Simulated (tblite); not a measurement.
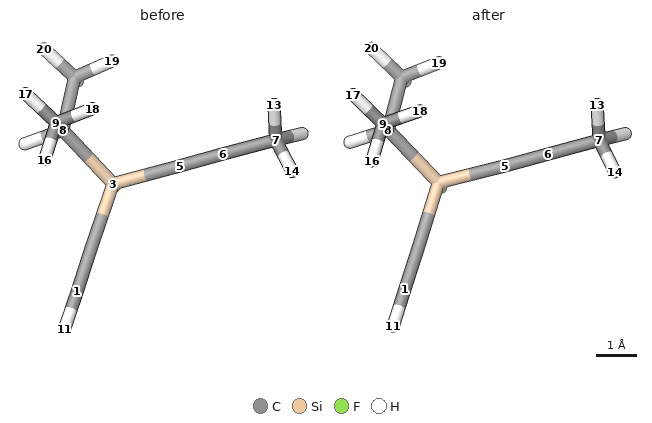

The structure of C$_{8}$H$_{11}$FSi before (left) and after (right) a relaxation, at one scale.

Style: stick. Shown face on.

Theory: GFN2-xTB geometry optimisation, gas phase in tblite. 

What changed between the two?

Answer. The energy falls by 7.73 kJ/mol in 55 geometry steps. An H atom moves most after the best rigid fit: 0.10 Å. Largest moves by element: H 0.10 Å, C 0.07 Å, Si 0.04 Å, F 0.04 Å. Some distances before and after: C–Si 1.871 → 1.842 Å, C–C 1.470 → 1.444 Å, F–Si 1.598 → 1.624 Å, C–Si 1.931 → 1.907 Å. Among the angles between lasting bonds that change: Si–C–H 105.9° → 108.4°, Si–C–C 113.4° → 111.3°.

Time and hardware: the GFN2-xTB geometry optimisation behind this (21 atoms in its input) took 0.4 s of wall time on one thread of Arm Neoverse V2, with a peak memory of 0.18 GiB. The host was shared with other jobs, which can slow a run.
